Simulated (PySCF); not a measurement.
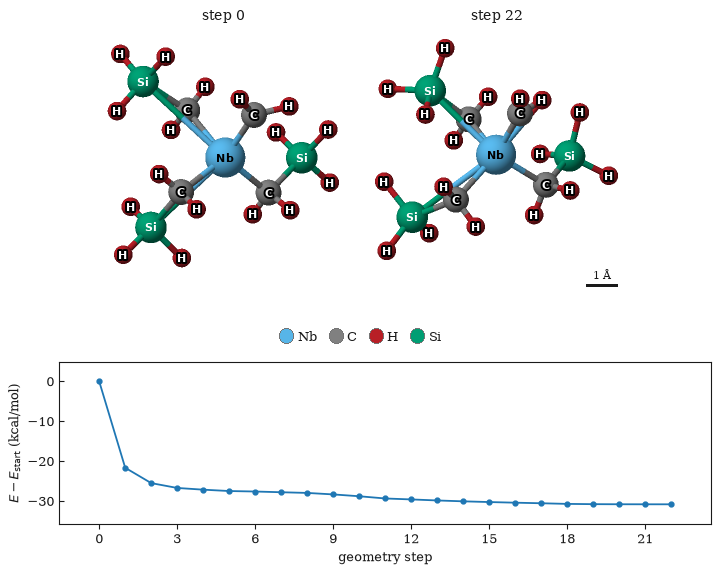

First and last geometry of a relaxation of C$_{4}$H$_{17}$NbSi$_{3}$, with the history of the run. The picture is a ball-and-stick view, seen at a tilt.

The start comes from GFN2-xTB. Its atoms were then displaced at random by about 0.03 Å.

Level of theory: PBE0-D3(BJ)/def2-SVP geometry optimisation, gas phase (PySCF). 

What do the curves and the structures tell?

It converged. After 22 geometry steps the energy has fallen by 30.8 kcal/mol. The atom that moves furthest after the best rigid fit is an H atom (1.43 Å). Largest moves by element: H 1.43 Å, Si 0.54 Å, C 0.46 Å, Nb 0.21 Å. Near-neighbour distances that change, for instance: Nb–Si 3.628 → 3.011 Å, H–Nb 2.789 → 2.339 Å, C–Nb 2.344 → 2.133 Å, H–Si 1.406 → 1.511 Å. Bond angles that change, for instance: Nb–C–H 123.8° → 146.3°, Nb–C–H 120.9° → 98.8°, Nb–C–Si 113.8° → 97.0°. Among other motions, torsion angles change about C–Nb by about 35°, C–Nb by about 25°. Cost: 25 min on 1 thread of Arm Neoverse N1, with other jobs on the host.
